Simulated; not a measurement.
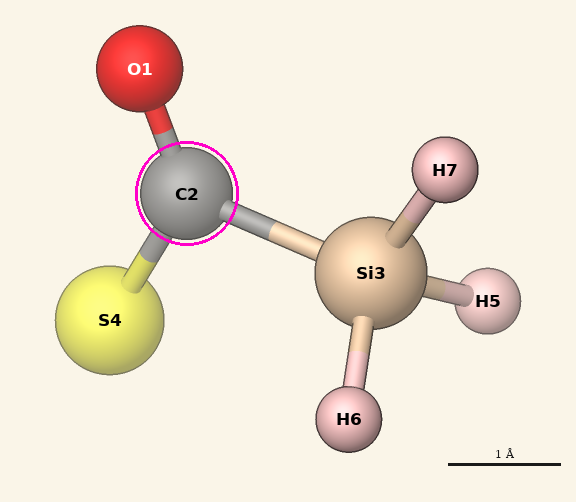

Orthographic view. Distant atoms are faded towards the background colour. The species has charge −1 and is a spin singlet. The computed structure is the end point of a PBE-D4/def2-SVPD optimisation. No frequency run is at hand to confirm it as a minimum.

Question: Which atoms are bonded to the circled atom?

Answer: The circled atom is C2; it is bonded to O1, Si3, S4.

Question: Which two atoms are farthest apart in space?

Answer: S4 and H7, 4.36 Å.

Question: Of Si3 and H5, which is nearer the viewer?

Answer: Si3; the bond to H5 points away from the viewer, so it looks shorter than its 1.51 Å.

Question: Which atom is farthest from the viewer?

Answer: S4, 1.5 Å behind the mean position.

The calculation behind this (7 atoms in its input) took 50 s on 2 threads of Arm Neoverse V2. The host was shared with other jobs. The program was a development build.
